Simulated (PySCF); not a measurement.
C$_{2}$H$_{7}$FOSi$_{2}$

Input

```
{"job": {"kind": "nmr", "xc": "PBE0", "basis": "pcSseg-1"}, "charge": 0, "multiplicity": 1}
F      1.740727    -1.197467     1.692083
Si     1.304845    -0.912527     0.169615
C     -0.571796    -1.097872    -0.072345
C     -1.207866     0.295247     0.111543
Si     0.117708     1.609488    -0.302285
O      1.460395     0.681729    -0.093861
H      2.236184    -1.621847    -0.674841
H     -0.770301    -1.451268    -1.085436
H     -1.030155    -1.823707     0.599109
H     -2.120965     0.382140    -0.476656
H     -1.505009     0.413329     1.155652
H      0.124754     2.026375    -1.701767
H      0.217091     2.696864     0.661460
```

Run with:

```sh
OMP_NUM_THREADS=1 python probes_run.py task.json out
```

Geometry: GFN2-xTB.

All numbers below come from PySCF, PBE0/pcSseg-1, SCF density, gas phase, non-relativistic.

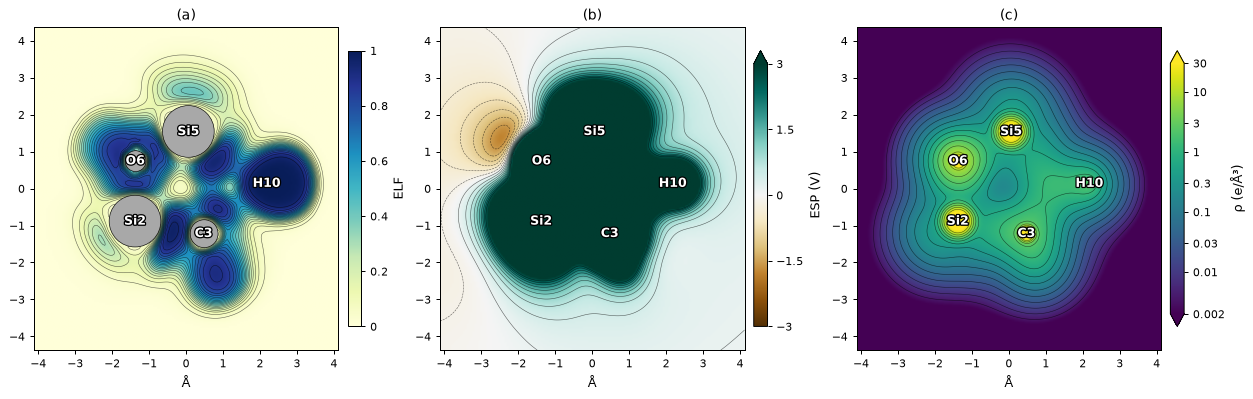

Figure 1. (a) ELF; (b) molecular electrostatic potential; (c) total electron density on the plane of atoms C3, Si2 and O6. Grey discs cover the atomic cores in the ELF map.

Q: Read the bonding off the picture.

A:
- The plane passes through Si, C, O and H nuclei.
- Si–O (1.62 Å): ρ is about 1.2 e/Å³ halfway; the ELF peaks at about 0.85 between the atoms, as expected for a short, strongly polar bond.
- C–Si (1.90 Å): ρ is about 0.96 e/Å³ halfway; the ELF peaks at about 0.95 between the atoms: a shared electron pair.
- The ELF also peaks beside O6, away from the bonds: lone-pair regions.
- In this plane, outside the dense part of the molecule, the potential is most negative (−1.8 V) near O6.

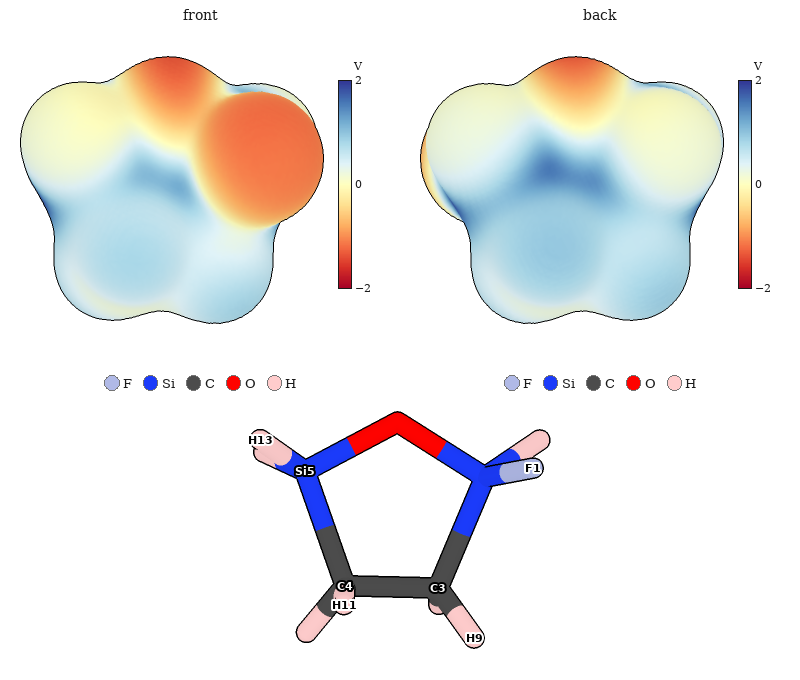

Figure 2. The molecular electrostatic potential painted on the density surface at 0.002 e/bohr³, seen from the front and from behind; red is negative and blue positive. The bare structure is drawn below in the same view.

Q: Describe the electrostatic potential map.

A: The most negative region (about −1.3 V, or −30 kcal/mol for a unit charge) lies over O6, the most positive (about +1.8 V, or +42 kcal/mol for a unit charge) over Si2 and Si5. O6 is a likely acceptor of a hydrogen bond.

The PBE0/pcSseg-1 NMR shielding run behind this (13 atoms in its input) took 38 s of wall time on one thread of Arm Neoverse N1, with a peak memory of 0.72 GiB. The host was shared with other jobs, which can slow a run.
